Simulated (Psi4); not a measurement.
Run report: AlI, energy and gradient calculation

AlI (iodoaluminum), SMILES [Al][I], computed with BHLYP/def2-TZVPPD, RKS, core potentials def2 (Psi4 1.11).

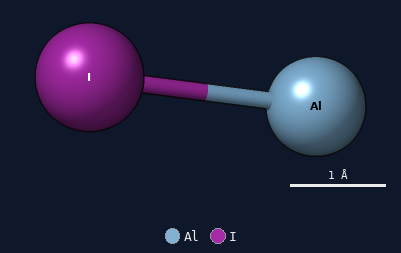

**Figure 1.** The structure as given in the input (ball-and-stick view, seen at a tilt). Sticks mark near contacts. Bond lengths as drawn: Al–I 2.54 Å.

### The input (job.py)
```python
import psi4

psi4.set_memory('1600 MB')
psi4.set_num_threads(1)
psi4.set_output_file('output.dat', False)

with open('ali.xyz') as f:
    atoms = ''.join(f.readlines()[2:])
geom = psi4.geometry('0 1\n' + atoms + 'symmetry c1\nno_reorient\nno_com')

psi4.set_options({
    'basis': 'def2-TZVPPD',
    'puream': True,
    'e_convergence': 1e-09,
    'd_convergence': 1e-08,
    'scf_type': 'pk',
    'dft_radial_points': 99,
    'dft_spherical_points': 590,
})

E, wfn = psi4.gradient("bhhlyp", molecule=geom, return_wfn=True)
psi4.oeprop(wfn, "WIBERG_LOWDIN_INDICES", "QUADRUPOLE", "MAYER_INDICES", title="BHHLYP")
print('gradient / Eh bohr^-1')
print(E.np.round(6))
print(f'energy = {wfn.energy():.10f} Eh')
```

### File ali.xyz
```
2
AlI
Al     0.000000     0.000000     0.000000
I      0.000000     0.000000     2.537102
```

Hardware: 1 thread of AMD EPYC (Zen 3), 189 GiB of memory available, shared host.

Launched with:
```bash
python job.py
```

### Log
```
Psi4 1.11 release

gradient() will perform analytic gradient computation.

   => Loading Basis Set <=

    Name: DEF2-TZVPPD
    Role: ORBITAL
    Keyword: BASIS

    !!!  WARNING: ECP capability is in beta. Please check occupations closely.  !!!

         ---------------------------------------------------------
                                   SCF
                              RKS Reference
                        1 Threads,   1525 MiB Core
         ---------------------------------------------------------

  ==> Geometry <==

    Molecular point group: c1
    Full point group: C_inf_v

    Geometry (in Angstrom), charge = 0, multiplicity = 1:

       Center              X                  Y                   Z               Mass
    ------------   -----------------  -----------------  -----------------  -----------------
         AL           0.000000000000     0.000000000000     0.000000000000    26.981538530000
         I            0.000000000000     0.000000000000     2.537102000000   126.904471900000

  Running in c1 symmetry.

  Rotational constants: A = ************  B =      0.02064  C =      0.02064 [cm^-1]
  Rotational constants: A = ************  B =    618.67764  C =    618.67764 [MHz]
  Nuclear repulsion =   67.787023725396139

  Charge       = 0
  Multiplicity = 1
  Electrons    = 38
  Nalpha       = 19
  Nbeta        = 19

  ==> Algorithm <==

  SCF Algorithm Type is PK.
  DIIS enabled.
  MOM disabled.
  Fractional occupation disabled.
  Guess Type is SAD.
  Energy threshold   = 1.00e-09
  Density threshold  = 1.00e-08
  Integral threshold = 1.00e-12

  ==> Primary Basis <==

  Basis Set: DEF2-TZVPPD
    Blend: DEF2-TZVPPD
    Number of shells: 35
    Number of basis functions: 107
    Number of Cartesian functions: 124
    Spherical Harmonics?: true
    Max angular momentum: 3

  Core potential: DEF2-TZVPPD
    Number of shells: 4
    Number of ECP primitives: 29
    Number of ECP core electrons: 28
    Max angular momentum: 3

  ==> DFT Potential <==

   => LibXC <=

    Version 7.1.2

   => Composite Functional: BHANDHLYP <=

    BHandHLYP Hyb-GGA Exchange-Correlation Functional

    Defined through Gaussian implementation.

    Deriv               =              1
    GGA                 =           TRUE
    Meta                =          FALSE

    Exchange Hybrid     =           TRUE
    MP2 Hybrid          =          FALSE

   => Exchange Functionals <=

    0.5000         Becke 88

   => Exact (HF) Exchange <=

    0.5000               HF

   => Correlation Functionals <=

    1.0000   Lee, Yang & Parr

   => LibXC Density Thresholds  <==

    XC_HYB_GGA_XC_BHANDHLYP:  1.00E-15

   => Molecular Quadrature <=

    Radial Scheme          =       TREUTLER
    Pruning Scheme         =           NONE
    Nuclear Scheme         =       TREUTLER

    Blocking Scheme        =         OCTREE
    BS radius alpha        =              1
    Pruning alpha          =              1
    Radial Points          =             99
    Spherical Points       =            590
    Total Points           =         112854
    Total Blocks           =           1005
    Max Points             =            256
    Max Functions          =            106
    Weights Tolerance      =       1.00E-15

  ==> Integral Setup <==

  Using in-core PK algorithm.
   Calculation information:
      Number of atoms:                   2
      Number of AO shells:              35
      Number of primitives:             63
      Number of atomic orbitals:       124
      Number of basis functions:       107

      Integral cutoff                 1.00e-12
      Number of threads:                 1

  Performing in-core PK
  Using 33391062 doubles for integral storage.
  We computed 184678 shell quartets total.
  Whereas there are 198765 unique shell quartets.

  ==> DiskJK: Disk-Based J/K Matrices <==

    J tasked:                  Yes
    K tasked:                  Yes
    wK tasked:                  No
    Memory [MiB]:             1000
    Schwarz Cutoff:          1E-12

  Cached 50.0% of DFT collocation blocks in 0.131 [GiB].

  Minimum eigenvalue in the overlap matrix is 8.1378286319E-04.
  Reciprocal condition number of the overlap matrix is 1.6766382535E-04.
    Using symmetric orthogonalization.

  ==> Pre-Iterations <==

  SCF Guess: Superposition of Atomic Densities via on-the-fly atomic UHF (no occupation information).

   -------------------------
    Irrep   Nso     Nmo
   -------------------------
     A        107     107
   -------------------------
    Total     107     107
   -------------------------

  ==> Iterations <==

                        Total Energy        Delta E     RMS |[F,P]|

   @RKS iter SAD:  -537.53068243802409   -5.37531e+02   0.00000e+00
   @RKS iter   1:  -539.50602548535971   -1.97534e+00   9.99376e-03 DIIS/ADIIS
   @RKS iter   2:  -537.46187867678702    2.04415e+00   1.63857e-02 DIIS/ADIIS
   @RKS iter   3:  -540.08075603465397   -2.61888e+00   2.66548e-03 DIIS/ADIIS
   @RKS iter   4:  -540.13087403929478   -5.01180e-02   1.68674e-03 DIIS/ADIIS
   @RKS iter   5:  -540.14295420793735   -1.20802e-02   4.18833e-04 DIIS/ADIIS
   @RKS iter   6:  -540.14407890051950   -1.12469e-03   9.75896e-05 DIIS
   @RKS iter   7:  -540.14418899124883   -1.10091e-04   1.87610e-05 DIIS
   @RKS iter   8:  -540.14419109827008   -2.10702e-06   2.51935e-06 DIIS
   @RKS iter   9:  -540.14419125668587   -1.58416e-07   9.83237e-07 DIIS
   @RKS iter  10:  -540.14419126853488   -1.18490e-08   2.27113e-07 DIIS
   @RKS iter  11:  -540.14419126923326   -6.98378e-10   4.24888e-08 DIIS
   @RKS iter  12:  -540.14419126925350   -2.02363e-11   2.27765e-08 DIIS
   @RKS iter  13:  -540.14419126925566   -2.16005e-12   3.88984e-09 DIIS
  Energy and wave function converged.

  ==> Post-Iterations <==

   Electrons on quadrature grid:
      Ntotal   =   37.9999997429 ; deviation = -2.571e-07

    Orbital Energies [Eh]
    ---------------------

    Doubly Occupied:

       1A    -57.013342     2A     -7.169955     3A     -5.124223
       4A     -5.122222     5A     -5.122222     6A     -4.466113
       7A     -2.927292     8A     -2.927292     9A     -2.925265
      10A     -2.040133    11A     -2.038861    12A     -2.038861
      13A     -2.036840    14A     -2.036839    15A     -0.762939
      16A     -0.418802    17A     -0.316810    18A     -0.316810
      19A     -0.275499

    Virtual:

      20A     -0.041940    21A     -0.041940    22A      0.014909
      23A      0.024302    24A      0.041120    25A      0.041120
      26A      0.045717    27A      0.072118    28A      0.072118
      29A      0.095889    30A      0.095889    31A      0.100687
      32A      0.132895    33A      0.147782    34A      0.147782
      35A      0.159660    36A      0.159660    37A      0.162831
      38A      0.262962    39A      0.262962    40A      0.263693
      41A      0.263693    42A      0.272432    43A      0.294726
      44A      0.294726    45A      0.314076    46A      0.346533
      47A      0.346533    48A      0.380027    49A      0.424544
      50A      0.424544    51A      0.430984    52A      0.464428
      53A      0.464428    54A      0.527790    55A      0.765334
      56A      0.765334    57A      0.779872    58A      0.779872
      59A      0.780038    60A      0.780038    61A      0.787713
      62A      0.811573    63A      0.811573    64A      0.817208
      65A      0.887510    66A      0.887510    67A      0.973020
      68A      0.973020    69A      0.975949    70A      1.036208
      71A      1.036208    72A      1.194992    73A      1.194992
      74A      1.211259    75A      1.356272    76A      1.356272
      77A      1.555954    78A      1.613352    79A      1.613353
      80A      1.632356    81A      1.632356    82A      1.690858
      83A      1.983028    84A      1.983028    85A      2.314976
      86A      3.213651    87A      3.213651    88A      3.226609
      89A      3.226609    90A      3.228468    91A      3.228468
      92A      3.236423    93A      3.252817    94A      3.252818
      95A      3.368421    96A      3.368421    97A      3.578948
      98A      4.517131    99A      6.924002   100A      9.393275
     101A      9.393275   102A      9.674775   103A     34.814889
     104A     34.814889   105A     34.960511   106A     43.101784
     107A    117.774628

    Final Occupation by Irrep:
              A
    DOCC [    19 ]
    NA   [    19 ]
    NB   [    19 ]

  @RKS Final Energy:  -540.14419126925566

   => Energetics <=

    Nuclear Repulsion Energy =             67.7870237253961392
    One-Electron Energy =                -990.6514570603219454
    Two-Electron Energy =                 403.8883184784811533
    DFT Exchange-Correlation Energy =     -21.1680764128109722
    Empirical Dispersion Energy =           0.0000000000000000
    VV10 Nonlocal Energy =                  0.0000000000000000
    Total Energy =                       -540.1441912692555434

Computation Completed

Properties will be evaluated at   0.000000,   0.000000,   0.000000 [a0]

Properties computed using the SCF density matrix

 Multipole Moments:

 ------------------------------------------------------------------------------------
     Multipole            Electronic (a.u.)      Nuclear  (a.u.)        Total (a.u.)
 ------------------------------------------------------------------------------------

 L = 1.  Multiply by 2.5417464519 to convert [e a0] to [Debye]
 Dipole X            :          0.0000000            0.0000000            0.0000000
 Dipole Y            :          0.0000000            0.0000000            0.0000000
 Dipole Z            :       -120.6258846          119.8606983           -0.7651863
 Magnitude           :                                                    0.7651863

 ------------------------------------------------------------------------------------

	total time  =         20 seconds =       0.33 minutes

         ------------------------------------------------------------
                                   SCF GRAD
         ------------------------------------------------------------

  ==> Geometry <==

    Molecular point group: c1
    Full point group: C_inf_v

    Geometry (in Angstrom), charge = 0, multiplicity = 1:

       Center              X                  Y                   Z               Mass
    ------------   -----------------  -----------------  -----------------  -----------------
         AL           0.000000000000     0.000000000000     0.000000000000    26.981538530000
         I            0.000000000000     0.000000000000     2.537102000000   126.904471900000

  Nuclear repulsion =   67.787023725396139

  ==> Basis Set <==

  Basis Set: DEF2-TZVPPD
    Blend: DEF2-TZVPPD
    Number of shells: 35
    Number of basis functions: 107
    Number of Cartesian functions: 124
    Spherical Harmonics?: true
    Max angular momentum: 3

  Core potential: DEF2-TZVPPD
    Number of shells: 4
    Number of ECP primitives: 29
    Number of ECP core electrons: 28
    Max angular momentum: 3

  ==> DirectJKGrad: Integral-Direct SCF Gradients <==

    Gradient:                    1
    J tasked:                  Yes
    K tasked:                  Yes
    wK tasked:                  No
    Integrals threads:           1
    Schwarz Cutoff:          1E-12

  ==> DFT Potential <==

   => LibXC <=

    Version 7.1.2

   => Composite Functional: BHANDHLYP <=

    BHandHLYP Hyb-GGA Exchange-Correlation Functional

    Defined through Gaussian implementation.

    Deriv               =              1
    GGA                 =           TRUE
    Meta                =          FALSE

    Exchange Hybrid     =           TRUE
    MP2 Hybrid          =          FALSE

   => Exchange Functionals <=

    0.5000         Becke 88

   => Exact (HF) Exchange <=

    0.5000               HF

   => Correlation Functionals <=

    1.0000   Lee, Yang & Parr

   => LibXC Density Thresholds  <==

    XC_HYB_GGA_XC_BHANDHLYP:  1.00E-15

   => Molecular Quadrature <=

    Radial Scheme          =       TREUTLER
    Pruning Scheme         =           NONE
    Nuclear Scheme         =       TREUTLER

    Blocking Scheme        =         OCTREE
    BS radius alpha        =              1
    Pruning alpha          =              1
    Radial Points          =             99
    Spherical Points       =            590
    Total Points           =         112854
    Total Blocks           =           1005
    Max Points             =            256
    Max Functions          =            106
    Weights Tolerance      =       1.00E-15

  -Total Gradient:
     Atom            X                  Y                   Z
    ------   -----------------  -----------------  -----------------
       1        0.000000000658     0.000000001264     0.003471414803
       2       -0.000000000659    -0.000000001264    -0.003471315385

	total time  =         30 seconds =       0.50 minutes

Properties will be evaluated at   0.000000,   0.000000,   0.000000 [a0]

Properties computed using the BHHLYP density matrix

 Multipole Moments:

 ------------------------------------------------------------------------------------
     Multipole            Electronic (a.u.)      Nuclear  (a.u.)        Total (a.u.)
 ------------------------------------------------------------------------------------

 L = 1.  Multiply by 2.5417464519 to convert [e a0] to [Debye]
 Dipole X            :          0.0000000            0.0000000            0.0000000
 Dipole Y            :          0.0000000            0.0000000            0.0000000
 Dipole Z            :       -120.6258846          119.8606983           -0.7651863
 Magnitude           :                                                    0.7651863

 L = 2.  Multiply by 1.3450342976 to convert [e a0^2] to [Debye ang]
 Quadrupole XX       :        -29.1757710            0.0000000          -29.1757710
 Quadrupole XY       :          0.0000000            0.0000000            0.0000000
 Quadrupole XZ       :         -0.0000000            0.0000000           -0.0000000
 Quadrupole YY       :        -29.1757710            0.0000000          -29.1757710
 Quadrupole YZ       :         -0.0000001            0.0000000           -0.0000001
 Quadrupole ZZ       :       -609.5349498          574.6634800          -34.8714698
 Traceless XX        :        193.4530596         -191.5544933            1.8985663
 Traceless YY        :        193.4530596         -191.5544933            1.8985663
 Traceless ZZ        :       -386.9061192          383.1089866           -3.7971325

 ------------------------------------------------------------------------------------

  Mayer Bond Indices:

  Irrep: 1 Size: 2 x 2

                 1                   2

    1     0.00000000000000     1.12970649986542
    2     1.12970649986542     0.00000000000000

  Atomic Valences:

 #  #
 Irrep: 1
      1:    1.129706499865420
      2:    1.129706499865420

  Wiberg Bond Indices using Orthogonal Lowdin Orbitals:

  Irrep: 1 Size: 2 x 2

                 1                   2

    1     0.00000000000000     2.56413126362831
    2     2.56413126362831     0.00000000000000

  Atomic Valences:

 #  #
 Irrep: 1
      1:    2.564131263628307
      2:    2.564131263628307
```

### Standard output
```
gradient / Eh bohr^-1
[[ 0.        0.        0.003471]
 [-0.       -0.       -0.003471]]
energy = -540.1441912693 Eh
```

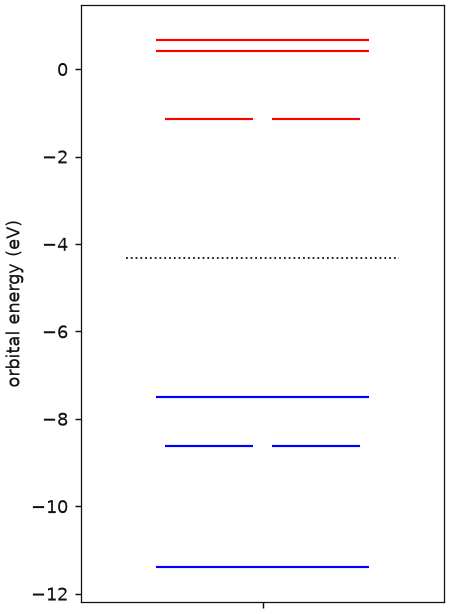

**Figure 2.** Orbital energies near the frontier; the dotted line parts filled from empty levels, and levels within 0.02 eV of each other stand side by side. Highest filled −7.50 eV, lowest empty −1.14 eV, 6.36 eV apart.

### Results in brief

| quantity | value |
| --- | --- |
| outcome | converged |
| total energy | −540.144191 hartree |
| basis functions | 107 |
| largest force | 0.179 eV/Å |
| HOMO | −7.50 eV |
| LUMO | −1.14 eV |
| dipole moment | 1.94 D |
| wall time | 53 s |
| peak memory | 0.6 GiB |
